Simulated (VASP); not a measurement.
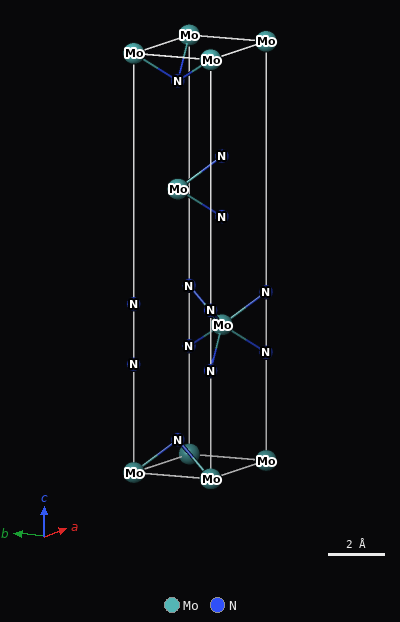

**Figure 1.** The structure as given in the input (ball-and-stick view of the cell 3 times as large as that of the calculation, set on its symmetry axes, seen at an oblique angle). Near neighbours in the crystal (not all of them lie inside the picture): Mo has 6 N at 1.98 to 2.04 Å; N has 3 Mo at 1.98 to 2.04 Å.

Geometry relaxation, with input and output: MoN2 (part 1 of 6)

MoN2 (R3m, 3 atoms in the cell), computed with Kohn-Sham DFT of a periodic cell, PBE with D4, VASP PAW PBE potentials, recommended, no spin polarisation (VASP 6.6.1).

INCAR:
```
SYSTEM = MoN2
  PREC = Accurate
  ENCUT = 520
  EDIFF = 1E-7
  ISMEAR = 0
  SIGMA = 0.02
  LREAL = .False.
  LASPH = .True.
  NELM = 60
  ALGO = Normal
  ISIF = 3
  LWAVE = .False.
  LCHARG = .False.
  GGA = PE
  IVDW = 13
  IBRION = 2
  NSW = 80
  EDIFFG = -0.002
```

KPOINTS:
```
regular mesh
0
Gamma
  12 12 12
  0 0 0
```

POSCAR:
```
MoN2
1.0
    1.4270000000      0.8238788300      5.3126666700
   -1.4270000000      0.8238788300      5.3126666700
    0.0000000000     -1.6477576700      5.3126666700
Mo N
1 2
Direct
    1.0000000000      0.0000000000      0.0000000000
    0.2580000000      0.2580000000      0.2580000000
    0.4020000000      0.4020000000      0.4020000000
```

Launched with:
```bash
cat potpaw_PBE.64/Mo_sv/POTCAR potpaw_PBE.64/N/POTCAR > POTCAR
mpirun -np 1 vasp_std > vasp.out
```

OSZICAR:
```
N       E                     dE             d eps       ncg     rms          rms(c)
DAV:   1     0.184222047889E+03    0.18422E+03   -0.13903E+04  6064   0.148E+03
DAV:   2    -0.266638890423E+02   -0.21089E+03   -0.20888E+03  8144   0.397E+02
DAV:   3    -0.323725600885E+02   -0.57087E+01   -0.57024E+01  6816   0.715E+01
DAV:   4    -0.324395678460E+02   -0.67008E-01   -0.66969E-01  8504   0.721E+00
DAV:   5    -0.324401392049E+02   -0.57136E-03   -0.57128E-03  6720   0.609E-01    0.457E+01
DAV:   6    -0.313956115275E+02    0.10445E+01   -0.14564E+02  6344   0.609E+01    0.174E+01
DAV:   7    -0.265408606058E+02    0.48548E+01   -0.58685E+01  6608   0.445E+01    0.136E+01
DAV:   8    -0.263183083741E+02    0.22255E+00   -0.10467E+01  8336   0.171E+01    0.663E+00
DAV:   9    -0.259633071968E+02    0.35500E+00   -0.42872E+00  7792   0.837E+00    0.200E+00
DAV:  10    -0.259445294653E+02    0.18778E-01   -0.24257E-01  6840   0.300E+00    0.600E-01
DAV:  11    -0.259435466088E+02    0.98286E-03   -0.18003E-02  6784   0.950E-01    0.319E-01
DAV:  12    -0.259433610678E+02    0.18554E-03   -0.25553E-03  6728   0.345E-01    0.735E-02
DAV:  13    -0.259433651306E+02   -0.40628E-05   -0.43216E-04  8288   0.119E-01    0.338E-02
DAV:  14    -0.259433727649E+02   -0.76343E-05   -0.61158E-05  7488   0.576E-02    0.143E-02
DAV:  15    -0.259433750909E+02   -0.23260E-05   -0.35717E-06  6488   0.177E-02    0.416E-03
DAV:  16    -0.259433755642E+02   -0.47330E-06   -0.80265E-07  7608   0.672E-03    0.190E-03
DAV:  17    -0.259433755496E+02    0.14556E-07   -0.20537E-07  4496   0.314E-03
   1 F= -.26823226E+02 E0= -.26822814E+02  d E =-.268232E+02
       N       E                     dE             d eps       ncg     rms          rms(c)
DAV:   1    -0.308983099973E+02   -0.49549E+01   -0.17993E+02  6048   0.149E+02    0.196E+01
DAV:   2    -0.300574877796E+02    0.84082E+00   -0.62520E+01  6984   0.511E+01    0.152E+01
DAV:   3    -0.262698278619E+02    0.37877E+01   -0.24771E+01  6440   0.211E+01    0.906E+00
DAV:   4    -0.259880937896E+02    0.28173E+00   -0.29243E+00  6624   0.134E+01    0.218E+00
DAV:   5    -0.260349619169E+02   -0.46868E-01   -0.15081E+00  9392   0.524E+00    0.250E+00
DAV:   6    -0.259613635092E+02    0.73598E-01   -0.53284E-01  8368   0.318E+00    0.890E-01
DAV:   7    -0.259653734054E+02   -0.40099E-02   -0.46269E-02  6176   0.124E+00    0.364E-01
DAV:   8    -0.259639648996E+02    0.14085E-02   -0.57408E-03  6632   0.422E-01    0.104E-01
DAV:   9    -0.259640503375E+02   -0.85438E-04   -0.24562E-04  7288   0.124E-01    0.615E-02
DAV:  10    -0.259640383827E+02    0.11955E-04   -0.17034E-04  7744   0.574E-02    0.174E-02
DAV:  11    -0.259640409000E+02   -0.25173E-05   -0.74650E-06  6464   0.209E-02    0.938E-03
DAV:  12    -0.259640413803E+02   -0.48034E-06   -0.15532E-06  7944   0.712E-03    0.162E-03
DAV:  13    -0.259640416072E+02   -0.22687E-06   -0.16345E-07  3456   0.306E-03    0.636E-04
DAV:  14    -0.259640415980E+02    0.91677E-08   -0.30203E-08  3200   0.131E-03
   2 F= -.26683567E+02 E0= -.26682919E+02  d E =0.139659E+00
       N       E                     dE             d eps       ncg     rms          rms(c)
DAV:   1    -0.277124363072E+02   -0.17484E+01   -0.59407E+01  6048   0.844E+01    0.190E+01
DAV:   2    -0.265608874916E+02    0.11515E+01   -0.57650E+00  6080   0.218E+01    0.457E+00
DAV:   3    -0.265221952080E+02    0.38692E-01   -0.66526E+00  7112   0.106E+01    0.510E+00
DAV:   4    -0.261618551415E+02    0.36034E+00   -0.24723E+00  7096   0.947E+00    0.149E+00
DAV:   5    -0.261692390760E+02   -0.73839E-02   -0.25491E-01  8048   0.298E+00    0.175E+00
DAV:   6    -0.261602275489E+02    0.90115E-02   -0.13840E-01  8592   0.166E+00    0.705E-01
DAV:   7    -0.261589267023E+02    0.13008E-02   -0.15251E-02  8272   0.644E-01    0.168E-01
DAV:   8    -0.261589699135E+02   -0.43211E-04   -0.73461E-04  6080   0.206E-01    0.549E-02
DAV:   9    -0.261589645084E+02    0.54051E-05   -0.14777E-05  8152   0.347E-02    0.348E-02
DAV:  10    -0.261589619516E+02    0.25568E-05   -0.23742E-05  8288   0.294E-02    0.846E-03
DAV:  11    -0.261589614825E+02    0.46908E-06   -0.11647E-06  6528   0.944E-03    0.318E-03
DAV:  12    -0.261589614523E+02    0.30233E-07   -0.76918E-08  3680   0.232E-03
   3 F= -.26986451E+02 E0= -.26986099E+02  d E =-.163225E+00
       N       E                     dE             d eps       ncg     rms          rms(c)
DAV:   1    -0.266980793912E+02   -0.53912E+00   -0.20639E+01  6048   0.469E+01    0.623E+00
DAV:   2    -0.267378189962E+02   -0.39740E-01   -0.97489E+00  6240   0.161E+01    0.568E+00
DAV:   3    -0.262246489610E+02    0.51317E+00   -0.25442E+00  6104   0.982E+00    0.157E+00
DAV:   4    -0.262078463129E+02    0.16803E-01   -0.27233E-01  6984   0.379E+00    0.808E-01
DAV:   5    -0.262029936662E+02    0.48526E-02   -0.55490E-02  8152   0.113E+00    0.458E-01
DAV:   6    -0.262014565974E+02    0.15371E-02   -0.13481E-02  7984   0.621E-01    0.161E-01
DAV:   7    -0.262017039456E+02   -0.24735E-03   -0.12911E-03  7360   0.290E-01    0.559E-02
DAV:   8    -0.262016839598E+02    0.19986E-04   -0.21746E-04  6304   0.952E-02    0.215E-02
DAV:   9    -0.262017032157E+02   -0.19256E-04   -0.23807E-05  6632   0.401E-02    0.466E-03
DAV:  10    -0.262017052510E+02   -0.20352E-05   -0.16067E-06  8256   0.104E-02    0.254E-03
DAV:  11    -0.262017055319E+02   -0.28090E-06   -0.57390E-07  6328   0.577E-03    0.602E-04
DAV:  12    -0.262017055037E+02    0.28158E-07   -0.19929E-08  3232   0.883E-04
   4 F= -.27049634E+02 E0= -.27049181E+02  d E =-.631831E-01
       N       E                     dE             d eps       ncg     rms          rms(c)
DAV:   1    -0.262028507735E+02   -0.11452E-02   -0.19786E-02  6048   0.144E+00    0.186E-01
DAV:   2    -0.262027779585E+02    0.72815E-04   -0.69732E-03  6088   0.496E-01    0.174E-01
DAV:   3    -0.262023809640E+02    0.39699E-03   -0.29425E-03  6176   0.285E-01    0.578E-02
DAV:   4    -0.262023420451E+02    0.38919E-04   -0.28283E-04  7296   0.124E-01    0.118E-02
DAV:   5    -0.262023413953E+02    0.64978E-06   -0.12440E-05  8480   0.238E-02    0.764E-03
DAV:   6    -0.262023408523E+02    0.54301E-06   -0.78925E-06  8224   0.137E-02    0.439E-03
DAV:   7    -0.262023404829E+02    0.36942E-06   -0.13618E-06  8008   0.731E-03    0.111E-03
DAV:   8    -0.262023404459E+02    0.37015E-07   -0.11492E-07  3080   0.268E-03
   5 F= -.27049673E+02 E0= -.27049217E+02  d E =-.632213E-01
       N       E                     dE             d eps       ncg     rms          rms(c)
DAV:   1    -0.263356877273E+02   -0.13335E+00   -0.65100E+00  6048   0.253E+01    0.289E+00
DAV:   2    -0.262715588840E+02    0.64129E-01   -0.71117E-01  6464   0.500E+00    0.232E+00
DAV:   3    -0.262386434414E+02    0.32915E-01   -0.41306E-01  6568   0.352E+00    0.863E-01
DAV:   4    -0.262229965018E+02    0.15647E-01   -0.85130E-02  6880   0.170E+00    0.277E-01
DAV:   5    -0.262224699683E+02    0.52653E-03   -0.85641E-03  8232   0.544E-01    0.149E-01
DAV:   6    -0.262223375209E+02    0.13245E-03   -0.16784E-03  8200   0.256E-01    0.486E-02
DAV:   7    -0.262223376216E+02   -0.10070E-06   -0.19458E-04  6824   0.105E-01    0.163E-02
DAV:   8    -0.262223425703E+02   -0.49487E-05   -0.14291E-05  6344   0.271E-02    0.798E-03
DAV:   9    -0.262223450505E+02   -0.24802E-05   -0.34487E-06  6288   0.139E-02    0.238E-03
DAV:  10    -0.262223454741E+02   -0.42363E-06   -0.44458E-07  7784   0.535E-03    0.777E-04
DAV:  11    -0.262223455835E+02   -0.10932E-06   -0.57222E-08  3472   0.180E-03    0.246E-04
DAV:  12    -0.262223455961E+02   -0.12647E-07   -0.65140E-09  3032   0.611E-04
   6 F= -.27059573E+02 E0= -.27059082E+02  d E =-.990083E-02
       N       E                     dE             d eps       ncg     rms          rms(c)
DAV:   1    -0.262260094514E+02   -0.36639E-02   -0.28715E-01  6048   0.531E+00    0.604E-01
DAV:   2    -0.262228009270E+02    0.32085E-02   -0.25184E-02  6456   0.103E+00    0.447E-01
DAV:   3    -0.262217174630E+02    0.10835E-02   -0.16019E-02  6896   0.705E-01    0.185E-01
DAV:   4    -0.262209922175E+02    0.72525E-03   -0.42110E-03  7008   0.362E-01    0.537E-02
DAV:   5    -0.262209760860E+02    0.16132E-04   -0.39376E-04  7936   0.119E-01    0.304E-02
DAV:   6    -0.262209741076E+02    0.19784E-05   -0.51456E-05  7648   0.485E-02    0.820E-03
DAV:   7    -0.262209746124E+02   -0.50477E-06   -0.71487E-06  6496   0.186E-02    0.448E-03
DAV:   8    -0.262209749104E+02   -0.29798E-06   -0.52870E-07  6856   0.571E-03    0.118E-03
DAV:   9    -0.262209749836E+02   -0.73226E-07   -0.10138E-07  3184   0.251E-03
   7 F= -.27060261E+02 E0= -.27059803E+02  d E =-.105885E-01
       N       E                     dE             d eps       ncg     rms          rms(c)
DAV:   1    -0.263927472094E+02   -0.17177E+00   -0.64815E+00  6048   0.240E+01    0.308E+00
DAV:   2    -0.264138094981E+02   -0.21062E-01   -0.32634E+00  6112   0.101E+01    0.372E+00
DAV:   3    -0.262339405180E+02    0.17987E+00   -0.92282E-01  6240   0.535E+00    0.593E-01
DAV:   4    -0.262287285534E+02    0.52120E-02   -0.99808E-02  6424   0.232E+00    0.445E-01
DAV:   5    -0.262270224156E+02    0.17061E-02   -0.15448E-02  8400   0.697E-01    0.296E-01
DAV:   6    -0.262271243417E+02   -0.10193E-03   -0.32355E-03  6848   0.324E-01    0.212E-01
DAV:   7    -0.262270994888E+02    0.24853E-04   -0.74861E-04  7248   0.167E-01    0.242E-02
DAV:   8    -0.262270926610E+02    0.68278E-05   -0.64861E-05  6888   0.564E-02    0.926E-03
DAV:   9    -0.262270917310E+02    0.93006E-06   -0.56646E-06  7632   0.185E-02    0.295E-03
DAV:  10    -0.262270924979E+02   -0.76695E-06   -0.70553E-07  6400   0.643E-03    0.187E-03
DAV:  11    -0.262270924488E+02    0.49084E-07   -0.59029E-08  3152   0.169E-03
   8 F= -.27078071E+02 E0= -.27077578E+02  d E =-.178102E-01
       N       E                     dE             d eps       ncg     rms          rms(c)
DAV:   1    -0.277779544532E+02   -0.15509E+01   -0.60257E+01  6048   0.729E+01    0.997E+00
DAV:   2    -0.276937457493E+02    0.84209E-01   -0.32325E+01  6104   0.299E+01    0.101E+01
DAV:   3    -0.263026141497E+02    0.13911E+01   -0.77664E+00  6424   0.162E+01    0.196E+00
DAV:   4    -0.262700120394E+02    0.32602E-01   -0.10657E+00  6424   0.699E+00    0.159E+00
DAV:   5    -0.262358924260E+02    0.34120E-01   -0.29574E-01  8096   0.322E+00    0.826E-01
DAV:   6    -0.262366411878E+02   -0.74876E-03   -0.45396E-02  6632   0.116E+00    0.742E-01
DAV:   7    -0.262362712118E+02    0.36998E-03   -0.81238E-03  7528   0.547E-01    0.122E-01
DAV:   8    -0.262361141794E+02    0.15703E-03   -0.10977E-03  7344   0.211E-01    0.422E-02
DAV:   9    -0.262361030889E+02    0.11090E-04   -0.87756E-05  7264   0.809E-02    0.945E-03
DAV:  10    -0.262361039104E+02   -0.82150E-06   -0.84029E-06  7000   0.207E-02    0.420E-03
DAV:  11    -0.262361041336E+02   -0.22318E-06   -0.60146E-07  7184   0.602E-03    0.151E-03
DAV:  12    -0.262361041946E+02   -0.61056E-07   -0.23743E-07  5280   0.332E-03
   9 F= -.27127275E+02 E0= -.27126749E+02  d E =-.670134E-01
       N       E                     dE             d eps       ncg     rms          rms(c)
DAV:   1    -0.322798533870E+02   -0.60437E+01   -0.25631E+02  6048   0.152E+02    0.203E+01
DAV:   2    -0.290362941543E+02    0.32436E+01   -0.74930E+01  6056   0.532E+01    0.142E+01
DAV:   3    -0.264625859081E+02    0.25737E+01   -0.19100E+01  6568   0.252E+01    0.394E+00
DAV:   4    -0.261524207181E+02    0.31017E+00   -0.29075E+00  6552   0.138E+01    0.238E+00
DAV:   5    -0.261199161011E+02    0.32505E-01   -0.36923E-01  8512   0.434E+00    0.207E+00
DAV:   6    -0.261238514892E+02   -0.39354E-02   -0.42817E-02  6736   0.159E+00    0.109E+00
DAV:   7    -0.261219734391E+02    0.18781E-02   -0.19361E-02  7256   0.934E-01    0.123E-01
DAV:   8    -0.261217363901E+02    0.23705E-03   -0.15806E-03  7136   0.277E-01    0.611E-02
DAV:   9    -0.261217168359E+02    0.19554E-04   -0.19681E-04  7752   0.124E-01    0.153E-02
DAV:  10    -0.261217192638E+02   -0.24279E-05   -0.13661E-05  6680   0.315E-02    0.922E-03
DAV:  11    -0.261217186406E+02    0.62322E-06   -0.21088E-06  7160   0.913E-03    0.331E-03
DAV:  12    -0.261217186705E+02   -0.29928E-07   -0.60798E-07  6232   0.483E-03
  10 F= -.27114252E+02 E0= -.27113823E+02  d E =-.539908E-01
       N       E                     dE             d eps       ncg     rms          rms(c)
DAV:   1    -0.282271274699E+02   -0.21054E+01   -0.81091E+01  6048   0.875E+01    0.944E+00
DAV:   2    -0.279407340834E+02    0.28639E+00   -0.35965E+01  6272   0.376E+01    0.108E+01
DAV:   3    -0.263146223269E+02    0.16261E+01   -0.12351E+01  6304   0.169E+01    0.251E+00
DAV:   4    -0.262239240590E+02    0.90698E-01   -0.84412E-01  6744   0.708E+00    0.116E+00
DAV:   5    -0.262129399142E+02    0.10984E-01   -0.18506E-01  7896   0.228E+00    0.675E-01
DAV:   6    -0.262100757794E+02    0.28641E-02   -0.26252E-02  8048   0.102E+00    0.472E-01
DAV:   7    -0.262103867056E+02   -0.31093E-03   -0.59537E-03  7248   0.586E-01    0.123E-01
DAV:   8    -0.262101730508E+02    0.21365E-03   -0.10915E-03  7928   0.207E-01    0.441E-02
DAV:   9    -0.262101843376E+02   -0.11287E-04   -0.13037E-04  6976   0.894E-02    0.912E-03
DAV:  10    -0.262101840657E+02    0.27195E-06   -0.44282E-06  7208   0.178E-02    0.417E-03
DAV:  11    -0.262101846982E+02   -0.63250E-06   -0.95428E-07  7536   0.730E-03    0.110E-03
DAV:  12    -0.262101846390E+02    0.59136E-07   -0.58391E-08  3384   0.184E-03
  11 F= -.27145698E+02 E0= -.27145469E+02  d E =-.854370E-01
       N       E                     dE             d eps       ncg     rms          rms(c)
DAV:   1    -0.264132357595E+02   -0.20305E+00   -0.91195E+00  6048   0.289E+01    0.373E+00
DAV:   2    -0.263332065315E+02    0.80029E-01   -0.32403E+00  6152   0.110E+01    0.323E+00
DAV:   3    -0.262008042762E+02    0.13240E+00   -0.95203E-01  6560   0.513E+00    0.703E-01
DAV:   4    -0.261916711357E+02    0.91331E-02   -0.11457E-01  6368   0.252E+00    0.432E-01
DAV:   5    -0.261895681410E+02    0.21030E-02   -0.18305E-02  8336   0.924E-01    0.335E-01
DAV:   6    -0.261900018571E+02   -0.43372E-03   -0.38042E-03  6616   0.400E-01    0.191E-01
DAV:   7    -0.261897107450E+02    0.29111E-03   -0.15736E-03  6408   0.225E-01    0.253E-02
DAV:   8    -0.261897059290E+02    0.48160E-05   -0.54570E-05  8080   0.538E-02    0.894E-03
DAV:   9    -0.261897056953E+02    0.23369E-06   -0.23282E-06  7288   0.118E-02    0.352E-03
DAV:  10    -0.261897057445E+02   -0.49175E-07   -0.35007E-07  6352   0.422E-03
  12 F= -.27144015E+02 E0= -.27143808E+02  d E =-.837536E-01
       N       E                     dE             d eps       ncg     rms          rms(c)
DAV:   1    -0.262078565699E+02   -0.18151E-01   -0.11813E+00  6048   0.966E+00    0.749E-01
DAV:   2    -0.262000559451E+02    0.78006E-02   -0.19690E-01  6240   0.288E+00    0.859E-01
DAV:   3    -0.261927227728E+02    0.73332E-02   -0.57325E-02  6784   0.123E+00    0.224E-01
DAV:   4    -0.261920456081E+02    0.67716E-03   -0.85446E-03  6912   0.654E-01    0.149E-01
DAV:   5    -0.261918686549E+02    0.17695E-03   -0.15922E-03  8256   0.270E-01    0.116E-01
DAV:   6    -0.261919001560E+02   -0.31501E-04   -0.24327E-04  6712   0.121E-01    0.363E-02
DAV:   7    -0.261918801910E+02    0.19965E-04   -0.11669E-04  6176   0.669E-02    0.641E-03
DAV:   8    -0.261918799811E+02    0.20987E-06   -0.28714E-06  7168   0.145E-02    0.267E-03
DAV:   9    -0.261918799581E+02    0.23064E-07   -0.15370E-07  4688   0.276E-03
  13 F= -.27150173E+02 E0= -.27149964E+02  d E =-.615868E-02
       N       E                     dE             d eps       ncg     rms          rms(c)
DAV:   1    -0.263350345365E+02   -0.14315E+00   -0.10683E+01  6048   0.290E+01    0.237E+00
DAV:   2    -0.262794668936E+02    0.55568E-01   -0.21168E+00  6248   0.898E+00    0.283E+00
DAV:   3    -0.261946660181E+02    0.84801E-01   -0.60279E-01  6672   0.404E+00    0.669E-01
DAV:   4    -0.261881725805E+02    0.64934E-02   -0.68546E-02  6360   0.203E+00    0.417E-01
DAV:   5    -0.261875149958E+02    0.65758E-03   -0.80072E-03  8560   0.618E-01    0.355E-01
DAV:   6    -0.261877628550E+02   -0.24786E-03   -0.26502E-03  6968   0.354E-01    0.131E-01
DAV:   7    -0.261875399210E+02    0.22293E-03   -0.12288E-03  6336   0.202E-01    0.131E-02
DAV:   8    -0.261875393236E+02    0.59739E-06   -0.40225E-05  7312   0.509E-02    0.109E-02
```

The PBE+D4 cell relaxation behind this (3 atoms in its input) took 76 min of wall time on one MPI rank of Intel Xeon 6975P-C (Granite Rapids). The host was shared, so the time is rough.
